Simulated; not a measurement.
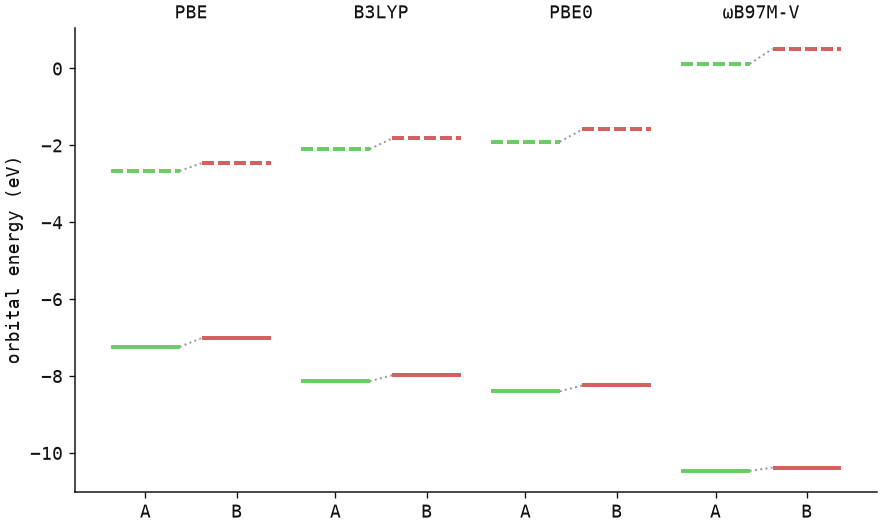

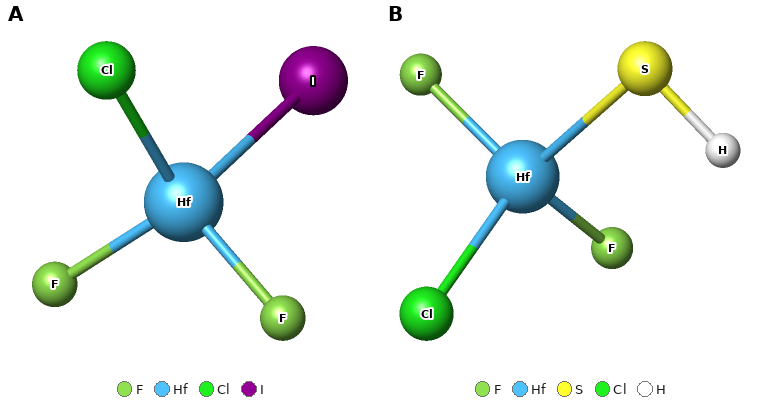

One change: A, HfIClF₂ (SMILES [F][Hf]([F])([Cl])[I]), becomes B, HfHSClF₂ (SMILES [F][Hf]([F])([SH])[Cl]). I on Hf is replaced by SH. HOMO (solid) and LUMO (dashed) computed in def2-TZVPP at PBE0-D4/def2-TZVP geometries, both minima by their frequencies, gas phase. Empty levels above zero depend strongly on the basis.

What does the change do to HOMO and LUMO?

PBE: the HOMO rises by 0.24 eV, the LUMO rises by 0.21 eV, and the separation goes from 4.58 to 4.55 eV. B3LYP: the HOMO rises by 0.16 eV, the LUMO rises by 0.28 eV, and the separation goes from 6.04 to 6.16 eV. PBE0: the HOMO rises by 0.15 eV, the LUMO rises by 0.32 eV, and the separation goes from 6.49 to 6.66 eV. ωB97M-V: the HOMO rises by 0.09 eV, the LUMO rises by 0.39 eV, and the separation goes from 10.59 to 10.90 eV.

Do the functionals agree on the effect?

They agree on the direction for both levels; the HOMO shift lies between 0.09 and 0.24 eV and the LUMO shift between 0.21 and 0.39 eV, while the separations themselves differ by up to 6.3 eV between functionals.

Known limits of this run: core potentials past krypton; spin-orbit coupling is left out, and with I and Hf it can shift these values.
